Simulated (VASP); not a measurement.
Run report: NbWS4, geometry relaxation (part 1 of 7)

System: NbWS4 (Cmmm, 6 atoms in the cell).
Method: Kohn-Sham DFT of a periodic cell, PBE, VASP PAW PBE potentials, recommended, no spin polarisation (VASP 6.6.1).

The structure was built on a prototype by a generator; it need not be a known phase. The run did not end well.

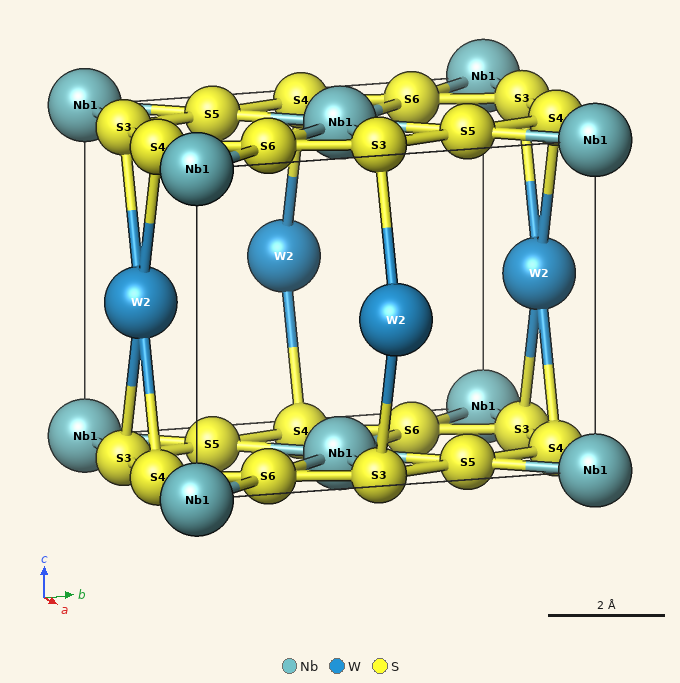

**Figure 1.** The structure as given in the input (ball-and-stick view of the cell 2 times as large as that of the calculation, set on its symmetry axes, seen slightly off an axis; atoms are numbered from 1 in the order of the input). An atom can appear more than once, as a periodic image.

INCAR:
```
SYSTEM = NbWS4
PREC = Normal
ENCUT = 520
EDIFF = 1E-4
ISMEAR = 0
SIGMA = 0.15
LREAL = .FALSE.
LASPH = .TRUE.
NELM = 60
ALGO = Fast
ISIF = 3
LWAVE = .FALSE.
LCHARG = .FALSE.
GGA = PE
IBRION = 2
NSW = 24
EDIFFG = -0.08
```

KPOINTS:
```
Automatic mesh
0
G
  3 3 3
  0 0 0
```

POSCAR:
```
NbWS4
1.0
    2.8856087200     -3.6713663800      0.0000000000
    2.8856087200      3.6713663800      0.0000000000
    0.0000000000      0.0000000000      5.8608439200
Nb W S
1 1 4
Direct
    0.0000000000      0.0000000000      0.0000000000
    0.5000000000      0.5000000000      0.5000000000
    0.3470720200      0.3470720200      0.0000000000
    0.6529279800      0.6529279800      0.0000000000
    0.0000000000      0.5000000000      0.0000000000
    0.5000000000      0.0000000000      0.0000000000
```

Hardware: 1 thread of Intel Xeon (Granite Rapids), 64 GiB of memory available, shared host.

Launch command:
```bash
cat potpaw_PBE.64/Nb_sv/POTCAR potpaw_PBE.64/W_sv/POTCAR potpaw_PBE.64/S/POTCAR > POTCAR
mpirun -np 1 vasp_std > vasp.out
```

OSZICAR:
```
N       E                     dE             d eps       ncg     rms          rms(c)
DAV:   1     0.532687324783E+03    0.53269E+03   -0.26828E+04   528   0.161E+03
DAV:   2     0.272634945091E+02   -0.50542E+03   -0.49342E+03   612   0.491E+02
DAV:   3    -0.195300035338E+02   -0.46793E+02   -0.45517E+02   792   0.122E+02
DAV:   4    -0.229605459776E+02   -0.34305E+01   -0.33597E+01   792   0.277E+01
DAV:   5    -0.232591343000E+02   -0.29859E+00   -0.28825E+00   770   0.529E+00    0.588E+01
RMM:   6    -0.319153560090E+02   -0.86562E+01   -0.72087E+01   626   0.257E+01    0.312E+01
RMM:   7    -0.191087068561E+02    0.12807E+02   -0.12516E+01   570   0.191E+01    0.246E+01
RMM:   8    -0.184239291530E+02    0.68478E+00   -0.20187E+00   625   0.829E+00    0.526E+00
RMM:   9    -0.187220833364E+02   -0.29815E+00   -0.13124E+00   667   0.468E+00    0.536E+00
RMM:  10    -0.181182872479E+02    0.60380E+00   -0.65149E-01   680   0.343E+00    0.728E-01
RMM:  11    -0.181683496513E+02   -0.50062E-01   -0.52379E-01   779   0.174E+00    0.907E-01
RMM:  12    -0.181808510162E+02   -0.12501E-01   -0.18321E-01   709   0.110E+00    0.540E-01
RMM:  13    -0.182006494686E+02   -0.19798E-01   -0.17495E-01   718   0.844E-01    0.592E-01
RMM:  14    -0.182143515020E+02   -0.13702E-01   -0.14697E-01   713   0.813E-01    0.535E-01
RMM:  15    -0.182219813327E+02   -0.76298E-02   -0.10831E-01   626   0.554E-01    0.294E-01
RMM:  16    -0.182295554597E+02   -0.75741E-02   -0.84475E-02   578   0.433E-01    0.201E-01
RMM:  17    -0.182362064664E+02   -0.66510E-02   -0.65001E-02   526   0.354E-01    0.256E-01
RMM:  18    -0.182404921324E+02   -0.42857E-02   -0.48785E-02   512   0.314E-01    0.189E-01
RMM:  19    -0.182438649723E+02   -0.33728E-02   -0.37142E-02   480   0.263E-01    0.146E-01
RMM:  20    -0.182474490709E+02   -0.35841E-02   -0.32968E-02   456   0.237E-01    0.223E-01
RMM:  21    -0.182500288704E+02   -0.25798E-02   -0.25669E-02   425   0.189E-01    0.248E-01
RMM:  22    -0.182521975569E+02   -0.21687E-02   -0.21630E-02   388   0.174E-01    0.273E-01
RMM:  23    -0.182540152729E+02   -0.18177E-02   -0.17913E-02   335   0.151E-01    0.296E-01
RMM:  24    -0.182554349580E+02   -0.14197E-02   -0.14769E-02   364   0.142E-01    0.310E-01
RMM:  25    -0.182567235101E+02   -0.12886E-02   -0.13157E-02   371   0.132E-01    0.327E-01
RMM:  26    -0.182578333376E+02   -0.11098E-02   -0.10537E-02   355   0.118E-01    0.348E-01
RMM:  27    -0.182588128761E+02   -0.97954E-03   -0.97230E-03   286   0.104E-01    0.366E-01
RMM:  28    -0.182595400918E+02   -0.72722E-03   -0.73734E-03   264   0.934E-02    0.376E-01
RMM:  29    -0.182602670942E+02   -0.72700E-03   -0.71656E-03   266   0.860E-02    0.392E-01
RMM:  30    -0.182608191853E+02   -0.55209E-03   -0.54722E-03   233   0.762E-02    0.402E-01
RMM:  31    -0.182613293683E+02   -0.51018E-03   -0.51397E-03   220   0.710E-02    0.412E-01
RMM:  32    -0.182617173991E+02   -0.38803E-03   -0.43559E-03   214   0.657E-02    0.416E-01
RMM:  33    -0.182619629863E+02   -0.24559E-03   -0.38558E-03   214   0.607E-02    0.413E-01
RMM:  34    -0.182621267507E+02   -0.16376E-03   -0.30927E-03   259   0.591E-02    0.408E-01
RMM:  35    -0.182624283397E+02   -0.30159E-03   -0.32975E-03   222   0.555E-02    0.411E-01
RMM:  36    -0.182626004055E+02   -0.17207E-03   -0.25558E-03   292   0.537E-02    0.410E-01
RMM:  37    -0.182627539451E+02   -0.15354E-03   -0.24757E-03   231   0.510E-02    0.408E-01
RMM:  38    -0.182628620335E+02   -0.10809E-03   -0.19879E-03   262   0.485E-02    0.405E-01
RMM:  39    -0.182631339929E+02   -0.27196E-03   -0.20838E-03   204   0.462E-02    0.414E-01
RMM:  40    -0.182632311517E+02   -0.97159E-04   -0.16444E-03   176   0.397E-02    0.413E-01
RMM:  41    -0.182634124725E+02   -0.18132E-03   -0.15837E-03   164   0.406E-02    0.417E-01
RMM:  42    -0.182635231793E+02   -0.11071E-03   -0.14982E-03   157   0.368E-02    0.417E-01
RMM:  43    -0.182636579770E+02   -0.13480E-03   -0.13248E-03   155   0.372E-02    0.420E-01
RMM:  44    -0.182637831621E+02   -0.12519E-03   -0.12705E-03   154   0.348E-02    0.423E-01
RMM:  45    -0.182638577125E+02   -0.74550E-04   -0.11427E-03   152   0.335E-02    0.422E-01
RMM:  46    -0.182639849665E+02   -0.12725E-03   -0.99757E-04   150   0.323E-02    0.426E-01
RMM:  47    -0.182640774766E+02   -0.92510E-04   -0.97049E-04   140   0.311E-02
   1 F= -.18264077E+02 E0= -.18180367E+02  d E =-.182641E+02
       N       E                     dE             d eps       ncg     rms          rms(c)
DAV:   1    -0.332970763160E+03   -0.31471E+03   -0.78873E+03   552   0.627E+02    0.250E+02
RMM:   2    -0.521128144108E+02    0.28086E+03   -0.79758E+02   561   0.197E+02    0.102E+02
RMM:   3    -0.393900066557E+02    0.12723E+02   -0.21461E+02   648   0.777E+01    0.815E+01
RMM:   4    -0.536438118820E+02   -0.14254E+02   -0.82631E+01   656   0.430E+01    0.635E+01
RMM:   5    -0.305175852150E+02    0.23126E+02   -0.44512E+01   589   0.282E+01    0.336E+01
RMM:   6    -0.222365634640E+02    0.82810E+01   -0.34796E+01   663   0.198E+01    0.155E+01
RMM:   7    -0.228029450912E+02   -0.56638E+00   -0.93414E+00   698   0.122E+01    0.158E+01
RMM:   8    -0.220117048270E+02    0.79124E+00   -0.87020E+00   676   0.102E+01    0.108E+01
RMM:   9    -0.207673089312E+02    0.12444E+01   -0.28061E+00   732   0.623E+00    0.271E+00
RMM:  10    -0.209541344156E+02   -0.18683E+00   -0.19601E+00   831   0.414E+00    0.267E+00
RMM:  11    -0.210874733437E+02   -0.13334E+00   -0.14621E+00   824   0.310E+00    0.272E+00
RMM:  12    -0.211965814771E+02   -0.10911E+00   -0.11128E+00   829   0.261E+00    0.272E+00
RMM:  13    -0.213104375350E+02   -0.11386E+00   -0.11404E+00   809   0.229E+00    0.287E+00
RMM:  14    -0.214878883529E+02   -0.17745E+00   -0.10586E+00   764   0.235E+00    0.387E+00
RMM:  15    -0.216908345862E+02   -0.20295E+00   -0.14562E+00   772   0.254E+00    0.417E+00
RMM:  16    -0.219550465631E+02   -0.26421E+00   -0.12165E+00   771   0.258E+00    0.513E+00
RMM:  17    -0.217311140209E+02    0.22393E+00   -0.70638E-01   793   0.311E+00    0.319E+00
RMM:  18    -0.217636342049E+02   -0.32520E-01   -0.68912E-01   761   0.200E+00    0.298E+00
RMM:  19    -0.218220472839E+02   -0.58413E-01   -0.14843E-01   719   0.187E+00    0.353E+00
RMM:  20    -0.217563066050E+02    0.65741E-01   -0.68498E-01   798   0.214E+00    0.117E+00
RMM:  21    -0.218602336341E+02   -0.10393E+00   -0.20154E-01   827   0.262E+00    0.265E+00
RMM:  22    -0.218110296434E+02    0.49204E-01   -0.66128E-01   840   0.256E+00    0.993E-01
RMM:  23    -0.218141790874E+02   -0.31494E-02   -0.55482E-02   779   0.154E+00    0.928E-01
RMM:  24    -0.218330758371E+02   -0.18897E-01   -0.22137E-01   746   0.142E+00    0.665E-01
RMM:  25    -0.218574186532E+02   -0.24343E-01   -0.25450E-01   743   0.135E+00    0.523E-01
RMM:  26    -0.218861932436E+02   -0.28775E-01   -0.29152E-01   752   0.140E+00    0.327E-01
RMM:  27    -0.218944108446E+02   -0.82176E-02   -0.79473E-02   723   0.127E+00    0.189E-01
RMM:  28    -0.219138824421E+02   -0.19472E-01   -0.19008E-01   722   0.121E+00    0.300E-01
RMM:  29    -0.219189976223E+02   -0.51152E-02   -0.54076E-02   629   0.114E+00    0.260E-01
RMM:  30    -0.219249412495E+02   -0.59436E-02   -0.60813E-02   555   0.108E+00    0.249E-01
RMM:  31    -0.219306285254E+02   -0.56873E-02   -0.58572E-02   545   0.105E+00    0.207E-01
RMM:  32    -0.219341247567E+02   -0.34962E-02   -0.36694E-02   510   0.102E+00    0.207E-01
RMM:  33    -0.219379124854E+02   -0.37877E-02   -0.39557E-02   458   0.100E+00    0.213E-01
RMM:  34    -0.219405258246E+02   -0.26133E-02   -0.29298E-02   472   0.993E-01    0.213E-01
RMM:  35    -0.219472150268E+02   -0.66892E-02   -0.66043E-02   486   0.979E-01    0.238E-01
RMM:  36    -0.219542118604E+02   -0.69968E-02   -0.71188E-02   502   0.974E-01    0.237E-01
RMM:  37    -0.219624107081E+02   -0.81988E-02   -0.81594E-02   469   0.950E-01    0.238E-01
RMM:  38    -0.219734225085E+02   -0.11012E-01   -0.10627E-01   475   0.950E-01    0.255E-01
RMM:  39    -0.219820684885E+02   -0.86460E-02   -0.80808E-02   434   0.926E-01    0.263E-01
RMM:  40    -0.219894845406E+02   -0.74161E-02   -0.73027E-02   416   0.917E-01    0.272E-01
RMM:  41    -0.219960652443E+02   -0.65807E-02   -0.66659E-02   458   0.907E-01    0.288E-01
RMM:  42    -0.220008175647E+02   -0.47523E-02   -0.48422E-02   425   0.891E-01    0.296E-01
RMM:  43    -0.220021307468E+02   -0.13132E-02   -0.14810E-02   432   0.879E-01    0.308E-01
RMM:  44    -0.220044099477E+02   -0.22792E-02   -0.25225E-02   421   0.869E-01    0.318E-01
RMM:  45    -0.220044682887E+02   -0.58341E-04   -0.28411E-03   403   0.856E-01    0.330E-01
RMM:  46    -0.220049207123E+02   -0.45242E-03   -0.78602E-03   448   0.862E-01    0.332E-01
RMM:  47    -0.220026039666E+02    0.23167E-02    0.21743E-02   557   0.907E-01    0.347E-01
RMM:  48    -0.220033227412E+02   -0.71877E-03   -0.93529E-03   448   0.869E-01    0.373E-01
RMM:  49    -0.220032646550E+02    0.58086E-04   -0.17186E-03   451   0.894E-01    0.417E-01
RMM:  50    -0.220049805790E+02   -0.17159E-02   -0.19498E-02   438   0.865E-01    0.427E-01
RMM:  51    -0.220032007927E+02    0.17798E-02    0.16094E-02   427   0.851E-01    0.435E-01
RMM:  52    -0.220043208139E+02   -0.11200E-02   -0.52394E-03   440   0.862E-01    0.519E-01
RMM:  53    -0.220028254605E+02    0.14954E-02    0.15053E-02   419   0.842E-01    0.551E-01
RMM:  54    -0.220039317957E+02   -0.11063E-02   -0.12770E-02   376   0.823E-01    0.581E-01
RMM:  55    -0.220023899783E+02    0.15418E-02    0.13028E-02   320   0.812E-01    0.607E-01
RMM:  56    -0.220031649894E+02   -0.77501E-03   -0.10809E-02   342   0.804E-01    0.623E-01
RMM:  57    -0.220055358948E+02   -0.23709E-02   -0.22196E-02   488   0.847E-01    0.744E-01
RMM:  58    -0.220056342035E+02   -0.98309E-04    0.19290E-03   429   0.818E-01    0.784E-01
RMM:  59    -0.220053281289E+02    0.30607E-03    0.81732E-05   404   0.794E-01    0.804E-01
RMM:  60    -0.220035329854E+02    0.17951E-02    0.13525E-02   414   0.796E-01
   2 F= -.22003533E+02 E0= -.21866361E+02  d E =-.373946E+01
       N       E                     dE             d eps       ncg     rms          rms(c)
DAV:   1    -0.914618946099E+02   -0.69457E+02   -0.21845E+03   564   0.338E+02    0.814E+01
RMM:   2    -0.438571006931E+02    0.47605E+02   -0.17863E+02   554   0.873E+01    0.294E+01
RMM:   3    -0.331792922148E+02    0.10678E+02   -0.73607E+01   599   0.499E+01    0.181E+01
RMM:   4    -0.304558616927E+02    0.27234E+01   -0.39169E+01   582   0.308E+01    0.198E+01
RMM:   5    -0.278172381481E+02    0.26386E+01   -0.10688E+01   641   0.168E+01    0.120E+01
RMM:   6    -0.267070557429E+02    0.11102E+01   -0.39872E+00   682   0.100E+01    0.595E+00
RMM:   7    -0.297243527748E+02   -0.30173E+01   -0.70011E+00   731   0.117E+01    0.135E+01
RMM:   8    -0.266243128523E+02    0.31000E+01   -0.18101E+00   664   0.703E+00    0.313E+00
RMM:   9    -0.266857392687E+02   -0.61426E-01   -0.13037E+00   750   0.357E+00    0.229E+00
RMM:  10    -0.267310717068E+02   -0.45332E-01   -0.54955E-01   795   0.228E+00    0.203E+00
RMM:  11    -0.267519157793E+02   -0.20844E-01   -0.52236E-01   732   0.199E+00    0.122E+00
RMM:  12    -0.267815324539E+02   -0.29617E-01   -0.30537E-01   764   0.139E+00    0.107E+00
RMM:  13    -0.267972382830E+02   -0.15706E-01   -0.26741E-01   766   0.114E+00    0.325E-01
RMM:  14    -0.268161570462E+02   -0.18919E-01   -0.20011E-01   727   0.866E-01    0.215E-01
RMM:  15    -0.268348417917E+02   -0.18685E-01   -0.17708E-01   706   0.711E-01    0.371E-01
RMM:  16    -0.268467467718E+02   -0.11905E-01   -0.13117E-01   701   0.631E-01    0.107E-01
RMM:  17    -0.268729326324E+02   -0.26186E-01   -0.12026E-01   649   0.504E-01    0.326E-01
RMM:  18    -0.268824356810E+02   -0.95030E-02   -0.97583E-02   586   0.442E-01    0.322E-01
RMM:  19    -0.268915499296E+02   -0.91142E-02   -0.88935E-02   573   0.379E-01    0.368E-01
RMM:  20    -0.268989679919E+02   -0.74181E-02   -0.73611E-02   530   0.335E-01    0.387E-01
RMM:  21    -0.269060301757E+02   -0.70622E-02   -0.70430E-02   489   0.303E-01    0.403E-01
RMM:  22    -0.269118950470E+02   -0.58649E-02   -0.59177E-02   505   0.283E-01    0.418E-01
RMM:  23    -0.269177800918E+02   -0.58850E-02   -0.56206E-02   502   0.275E-01    0.446E-01
RMM:  24    -0.269238127801E+02   -0.60327E-02   -0.49074E-02   642   0.321E-01    0.552E-01
RMM:  25    -0.269297316819E+02   -0.59189E-02   -0.49423E-02   562   0.289E-01    0.634E-01
RMM:  26    -0.269345396172E+02   -0.48079E-02   -0.42470E-02   486   0.260E-01    0.686E-01
RMM:  27    -0.269390467594E+02   -0.45071E-02   -0.41466E-02   465   0.244E-01    0.713E-01
RMM:  28    -0.269430818197E+02   -0.40351E-02   -0.35542E-02   443   0.230E-01    0.756E-01
RMM:  29    -0.269458116951E+02   -0.27299E-02   -0.34963E-02   435   0.217E-01    0.733E-01
RMM:  30    -0.269475393290E+02   -0.17276E-02   -0.29970E-02   424   0.213E-01    0.685E-01
RMM:  31    -0.269502277548E+02   -0.26884E-02   -0.28489E-02   393   0.180E-01    0.688E-01
RMM:  32    -0.269515427098E+02   -0.13150E-02   -0.24375E-02   413   0.198E-01    0.642E-01
RMM:  33    -0.269539010539E+02   -0.23583E-02   -0.23990E-02   379   0.173E-01    0.650E-01
RMM:  34    -0.269556735116E+02   -0.17725E-02   -0.20672E-02   384   0.156E-01    0.646E-01
RMM:  35    -0.269575329328E+02   -0.18594E-02   -0.20157E-02   374   0.148E-01    0.647E-01
RMM:  36    -0.269595241475E+02   -0.19912E-02   -0.17253E-02   367   0.129E-01    0.667E-01
RMM:  37    -0.269606479344E+02   -0.11238E-02   -0.17544E-02   371   0.137E-01    0.650E-01
RMM:  38    -0.269623977483E+02   -0.17498E-02   -0.14842E-02   370   0.135E-01    0.666E-01
RMM:  39    -0.269633734357E+02   -0.97569E-03   -0.14931E-02   370   0.120E-01    0.651E-01
RMM:  40    -0.269646860507E+02   -0.13126E-02   -0.13166E-02   325   0.114E-01    0.659E-01
RMM:  41    -0.269660512318E+02   -0.13652E-02   -0.12261E-02   279   0.975E-02    0.672E-01
RMM:  42    -0.269673201962E+02   -0.12690E-02   -0.12445E-02   252   0.932E-02    0.681E-01
RMM:  43    -0.269684377083E+02   -0.11175E-02   -0.11053E-02   230   0.862E-02    0.690E-01
RMM:  44    -0.269694332546E+02   -0.99555E-03   -0.97322E-03   217   0.839E-02    0.698E-01
RMM:  45    -0.269706346555E+02   -0.12014E-02   -0.90166E-03   353   0.902E-02    0.718E-01
RMM:  46    -0.269715544409E+02   -0.91979E-03   -0.88221E-03   288   0.813E-02    0.722E-01
RMM:  47    -0.269728237834E+02   -0.12693E-02   -0.77498E-03   356   0.105E-01    0.752E-01
RMM:  48    -0.269736802628E+02   -0.85648E-03   -0.76961E-03   341   0.904E-02    0.762E-01
RMM:  49    -0.269742359687E+02   -0.55571E-03   -0.68070E-03   293   0.788E-02    0.762E-01
RMM:  50    -0.269752061852E+02   -0.97022E-03   -0.63680E-03   319   0.813E-02    0.778E-01
RMM:  51    -0.269756271770E+02   -0.42099E-03   -0.62444E-03   303   0.788E-02    0.778E-01
RMM:  52    -0.269762838873E+02   -0.65671E-03   -0.56093E-03   325   0.812E-02    0.786E-01
RMM:  53    -0.269768552846E+02   -0.57140E-03   -0.72439E-03   327   0.814E-02    0.783E-01
RMM:  54    -0.269767563748E+02    0.98910E-04   -0.49438E-03   331   0.860E-02    0.763E-01
RMM:  55    -0.269772113930E+02   -0.45502E-03   -0.50066E-03   291   0.804E-02    0.767E-01
RMM:  56    -0.269777579930E+02   -0.54660E-03   -0.42593E-03   246   0.642E-02    0.775E-01
RMM:  57    -0.269800418196E+02   -0.22838E-02   -0.40022E-03   379   0.137E-01    0.850E-01
RMM:  58    -0.269805609156E+02   -0.51910E-03   -0.45462E-03   328   0.983E-02    0.858E-01
RMM:  59    -0.269807700813E+02   -0.20917E-03   -0.39500E-03   297   0.745E-02    0.858E-01
RMM:  60    -0.269807788467E+02   -0.87654E-05   -0.34323E-03   312   0.704E-02
   3 F= -.26980779E+02 E0= -.26885003E+02  d E =-.871670E+01
       N       E                     dE             d eps       ncg     rms          rms(c)
DAV:   1    -0.366943644350E+02   -0.97136E+01   -0.39402E+02   492   0.128E+02    0.180E+01
RMM:   2    -0.491892987230E+02   -0.12495E+02   -0.59108E+01   617   0.399E+01    0.191E+01
RMM:   3    -0.319001216431E+02    0.17289E+02   -0.10750E+01   608   0.225E+01    0.133E+01
RMM:   4    -0.349446669770E+02   -0.30445E+01   -0.16549E+01   664   0.161E+01    0.136E+01
RMM:   5    -0.352525200309E+02   -0.30785E+00   -0.89263E+00   643   0.146E+01    0.144E+01
RMM:   6    -0.304243321923E+02    0.48282E+01   -0.28085E+00   605   0.956E+00    0.586E+00
RMM:   7    -0.302090355007E+02    0.21530E+00   -0.11253E+00   692   0.504E+00    0.519E+00
RMM:   8    -0.302847633882E+02   -0.75728E-01   -0.98955E-01   759   0.251E+00    0.537E+00
RMM:   9    -0.300212188745E+02    0.26354E+00   -0.48831E-01   710   0.204E+00    0.167E+00
RMM:  10    -0.300078381909E+02    0.13381E-01   -0.34317E-01   699   0.228E+00    0.584E-01
RMM:  11    -0.300288287926E+02   -0.20991E-01   -0.24406E-01   733   0.128E+00    0.591E-01
RMM:  12    -0.300449983678E+02   -0.16170E-01   -0.17233E-01   735   0.962E-01    0.588E-01
```

The PBE cell relaxation behind this (6 atoms in its input) lasted 6.7 min of wall time on one MPI rank of Intel Xeon 6975P-C (Granite Rapids). The machine was shared with other jobs, which can slow a run.
